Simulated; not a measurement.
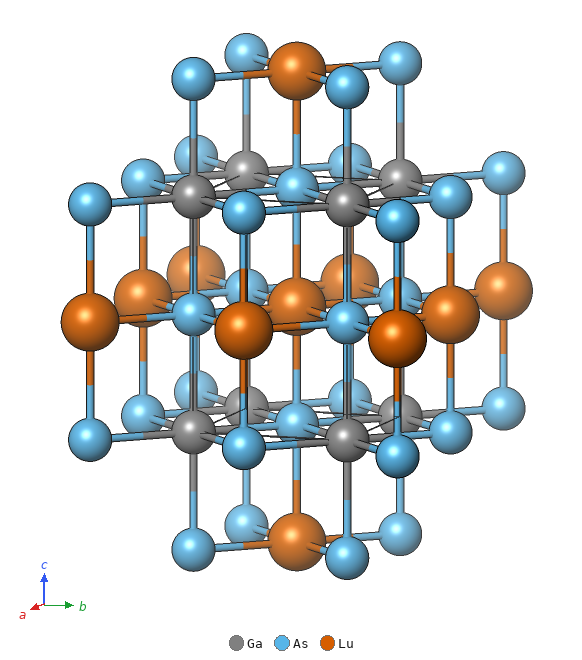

A ball-and-stick rendering, viewed slightly off an axis. The conventional unit cell is drawn as a box. Atoms just outside the outline that bond to atoms inside are added.

LuGaAs2, space group P4/mmm (No. 123), a = 3.898 Å, b = 3.898 Å, c = 5.712 Å, α = 90.00°, β = 90.00°, γ = 90.00°. Its origin is a structure type filled with these elements by a generator (whether the compound takes this form wasn't checked). Earlier steps of the study may have refined or changed the cell and positions. It was the input of a calculation with the program.

This one geometry was computed with an electronic-structure code (DFT, plane waves, PAW) at three levels of theory: r2SCAN, PBE and PBE with spin-orbit coupling. It was relaxed beforehand with r2SCAN.

**Which level gives the highest pressure at this volume, and what does that say about its equilibrium volume?**

Highest: PBE (1.7 GPa) and PBE with spin-orbit coupling (1.6 GPa), which points to the largest equilibrium volume. Lowest, with the smallest volume: r2SCAN (0.0 GPa). Levels within 0.5 GPa of each other can't be told apart.

**How does the band gap change with the level of theory?**

All levels give a metal.

**Collect the results in a table.**

| level | cutoff (eV) | k-mesh of the run's cell | gap (eV) | pressure (GPa) |
| --- | --- | --- | --- | --- |
| r2SCAN | 500 | 6×6×4 | metal | 0.0 |
| PBE | 420 | 6×6×4 | metal | 1.7 |
| PBE with spin-orbit coupling | 420 | 6×6×4 | metal | 1.6 |

Gaps are taken on the k-mesh, the band path or extra points of each run.

Cost: 3 timed runs behind this (inputs of 4 atoms) needed 7.1 to 33 s of wall time each, on 2 threads of Intel Xeon Platinum 8259CL (Skylake/Cascade Lake). Of these: PBE band structure, 7.1 s; r2SCAN single point, 11 s. Launch command: `dft run input.yaml --threads 2 --pin off --max-ram 2211MiB --backend cpu --events-out ev --progress --plain --runs-dir out`. This isn't a like-for-like benchmark. The hosts were shared, so the times are rough. The program was a development build.
